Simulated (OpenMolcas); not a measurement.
# S2F2 (Difluorodisulfane): a chain of runs

We compute the energy (HF/ANO-R0), then the vertical excitations (CASSCF(4,4)/ANO-R1), then the excited states (CASPT2(4,4)/ANO-R1) of S2F2 (Difluorodisulfane). 

The results are computed with OpenMolcas 26.06.

**1. The molecule**

S2F2: 4 atoms, total charge 0, spin state singlet. SMILES: `FSSF`. The coordinates come from a PBE0-D4/def2-TZVP relaxation.

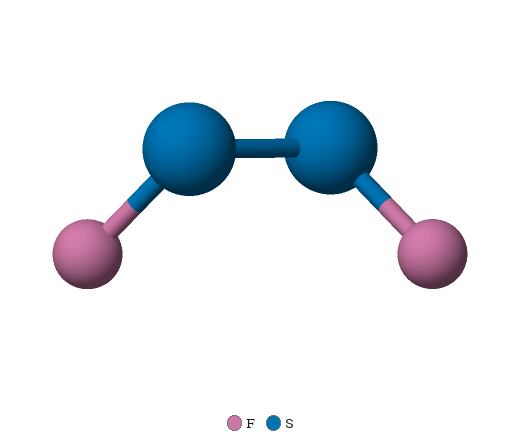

Viewed from a chosen angle; fluorine pink, sulfur blue.

**2. The energy at HF/ANO-R0 (sfX2C) (run 1)**

Contents of step1.input:

```
* F2S2 Hartree-Fock
>>> EXPORT MOLCAS_PRINT=2
&GATEWAY
Coord
4
angstrom
F       -1.783750      -0.199930      -0.621590
S       -0.467670       0.764150      -0.632370
S        1.044990      -0.276390      -0.184720
F        1.206410      -0.287820       1.438680
Basis=ANO-R0
Group=NoSym
&SEWARD
&SCF
PrOrbitals=0
```

The run is started by

```sh
$ export MOLCAS_MEM=1860
$ pymolcas step1.input > step1.log
```

The log of the run:

```text
--- Start Module: gateway ---
[...]
--- Stop Module: gateway /rc=_RC_ALL_IS_WELL_ ---
--- Start Module: seward ---
[...]
      Basis functions           28
--- Stop Module: seward /rc=_RC_ALL_IS_WELL_ ---
[...]
--- Start Module: scf ---
[...]
       Convergence after  10 Iterations
[...]
::    Total SCF energy                               -995.8778304833
[...]
      Total spin, S                                     0.0000000000
[...]
      Total electronic charge=   50.000000
      Total            charge=   -0.000000
[...]
      Dipole Moment (debye):
      Origin of the operator (angstrom)=    0.0735    0.0621   -0.1040
                   X= -2.8172E-02               Y= -2.3812E-02               Z=  3.9885E-02           Total=  5.4327E-02
      Quadrupole Moment (debye*angstrom):
[...]
--- Stop Module: scf /rc=_RC_ALL_IS_WELL_ ---
[...]
```

It took 2.4 s on 1 thread of Arm Neoverse V1, shared host; peak memory 0.38 GiB.

**3. The excited states at CASSCF(4,4)/ANO-R1 (sfX2C, RICD fitting, 3 states averaged) (run 2)**

Contents of step2.inp:

```
* F2S2 CASSCF

&GATEWAY
  Coord
  4
  angstrom
  F       -1.783750      -0.199930      -0.621590
  S       -0.467670       0.764150      -0.632370
  S        1.044990      -0.276390      -0.184720
  F        1.206410      -0.287820       1.438680
  Basis = ANO-R0
  Group = NoSym

&SEWARD

&RASSCF
  FileOrb = $CurrDir/step1.ScfOrb
  Spin = 1
  Nactel = 4 0 0
  Inactive = 23
  Ras2 = 4
  CIRoot = 3 3 1
  OrbListing = Nothing
>>> COPY $Project.RunFile RUNFIL1
>>> COPY $Project.RasOrb INPORB

&GATEWAY
  Coord
  4
  angstrom
  F       -1.783750      -0.199930      -0.621590
  S       -0.467670       0.764150      -0.632370
  S        1.044990      -0.276390      -0.184720
  F        1.206410      -0.287820       1.438680
  Basis = ANO-R1
  Group = NoSym
  RICD

&SEWARD
>>> COPY $Project.RunFile RUNFIL2

&EXPBAS

&RASSCF
  FileOrb = $Project.ExpOrb
  Spin = 1
  Nactel = 4 0 0
  Inactive = 23
  Ras2 = 4
  CIRoot = 3 3 1
  OrbListing = Nothing
  OrbAppear = Compact
```

The run is started by

```sh
$ export MOLCAS_MEM=1860
$ pymolcas step2.inp > step2.log
```

The log of the run:

```text
[...]
      Basis functions           28
[...]
      Number of active orbitals                  4
[...]
      Spin quantum number                      0.0
[...]
      Active orbitals                            4
[...]
      Number of CSFs                            20
[...]
      Number of root(s) required                 3
[...]
      Convergence after 24 iterations
[...]
      Natural orbitals and occupation numbers for root  1
      sym 1:   1.994542   1.994427   0.005649   0.005382
      Natural orbitals and occupation numbers for root  2
      sym 1:   1.442486   1.548677   0.558935   0.449902
      Natural orbitals and occupation numbers for root  3
      sym 1:   1.547908   1.449225   0.550864   0.452003
      ************************************************************************************************************************
      *                                                    Final results                                                     *
[...]
::    RASSCF root number  1 Total energy:   -995.87914566
::    RASSCF root number  2 Total energy:   -995.65057251
::    RASSCF root number  3 Total energy:   -995.64945466
[...]
      Basis functions           64
[...]
      Convergence after 19 iterations
[...]
      Natural orbitals and occupation numbers for root  1
      sym 1:   1.981240   1.978903   0.021192   0.018666
      Natural orbitals and occupation numbers for root  2
      sym 1:   1.893384   1.031197   0.102921   0.972497
      Natural orbitals and occupation numbers for root  3
      sym 1:   1.501888   1.497806   0.502258   0.498048
[...]
::    RASSCF root number  1 Total energy:   -996.32066594
::    RASSCF root number  2 Total energy:   -996.10963906
::    RASSCF root number  3 Total energy:   -996.09235272
[...]
      Total electronic charge=   50.000000
      Total            charge=   -0.000000
[...]
```

Run time: 9.9 s. Hardware: 1 thread of Arm Neoverse V1, shared host; peak memory 0.38 GiB.

The roots found:

```tsv
excited state	energy (eV)
1	5.742
2	6.213
```

**4. The excited states at CASPT2(4,4)/ANO-R1 (sfX2C, RICD fitting, ipea shift 0.25 Eh, pt2 variant MS, 3 states averaged) (run 3)**

Contents of step3.inp:

```
&GATEWAY
  Coord
  4
  angstrom
  F       -1.783750      -0.199930      -0.621590
  S       -0.467670       0.764150      -0.632370
  S        1.044990      -0.276390      -0.184720
  F        1.206410      -0.287820       1.438680
  Basis=ANO-R1
  Group=NoSym
  RICD

&SEWARD

&RASSCF
  FileOrb=$CurrDir/step2.RasOrb
  Spin=1
  Nactel=4 0 0
  Inactive=23
  Ras2=4
  CIRoot=3 3 1
  OrbListing=Nothing
  OrbAppear=Compact

&CASPT2
  Multistate=all
  Imaginary=0.2

&RASSI
  NrOfJobIphs=1 all
  IphNames
  JOBMIX
  EJob
```

The run is started by

```sh
$ export MOLCAS_MEM=1860
$ pymolcas step3.inp > step3.log
```

The log of the run:

```text
--- Start Module: gateway ---
[...]
--- Stop Module: gateway /rc=_RC_ALL_IS_WELL_ ---
[...]
      Basis functions           64
[...]
      Number of active orbitals                  4
[...]
      Spin quantum number                      0.0
[...]
      Active orbitals                            4
[...]
      Number of CSFs                            20
[...]
      Number of root(s) required                 3
[...]
      Convergence after  4 iterations
[...]
      printout of CI-coefficients larger than  0.05 for root  1
      energy=    -996.320666
      conf/sym  1111     Coeff  Weight
             1  2200  -0.99003 0.98015
             6  2020   0.08341 0.00696
            14  0202   0.07577 0.00574
            15  uudd  -0.07769 0.00604
[...]
      Natural orbitals and occupation numbers for root  1
      sym 1:   1.981240   1.978903   0.021192   0.018666
      Natural orbitals and occupation numbers for root  2
      sym 1:   1.893385   1.031195   0.102920   0.972501
      Natural orbitals and occupation numbers for root  3
      sym 1:   1.501902   1.497793   0.502271   0.498034
      ************************************************************************************************************************
      *                                                    Final results                                                     *
[...]
::    RASSCF root number  1 Total energy:   -996.32066609
::    RASSCF root number  2 Total energy:   -996.10963892
[...]
      Total electronic charge=   50.000000
      Total            charge=   -0.000000
[...]
--- Start Module: caspt2 ---
[...]
::    MS-CASPT2 Root  3     Total energy:   -996.73908342
[...]
::    RASSI State    1     Total energy:    -996.94720123340699
::    RASSI State    2     Total energy:    -996.75205605070596
::    RASSI State    3     Total energy:    -996.73908341536253
[...]
```

Run time: 6.3 s. Hardware: 1 thread of Arm Neoverse V1, shared host; peak memory 0.083 GiB.

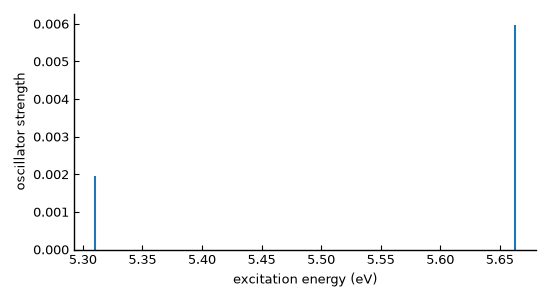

Vertical excitations as sticks.

The roots found:

```tsv
excited state	energy (eV)	strength
1	5.310	0.0020
2	5.663	0.0060
```

**5. Summary of results**

| quantity | value |
| --- | --- |
| run 1, HF/ANO-R0: total energy | -995.87783 Eh |
| run 1, HF/ANO-R0: dipole moment | 0.05 D |
| run 1, HF/ANO-R0: HOMO energy | -10.11 eV |
| run 1, HF/ANO-R0: LUMO energy | 5.78 eV |
| run 1, HF/ANO-R0: HOMO–LUMO gap | 15.90 eV |
| run 2, CASSCF(4,4)/ANO-R1: energy of the lowest of 3 roots | -996.32067 Eh |
| run 2, CASSCF(4,4)/ANO-R1: dipole moment (CASSCF density) | 2.13 D |
| run 2, CASSCF(4,4)/ANO-R1: lowest excitation energy within this active space | 5.74 eV |
| run 3, CASPT2(4,4)/ANO-R1: energy of the lowest of 3 roots | -996.94720 Eh |
| run 3, CASPT2(4,4)/ANO-R1: dipole moment (CASSCF density) | 2.13 D |
| run 3, CASPT2(4,4)/ANO-R1: lowest excitation energy within this active space | 5.31 eV |
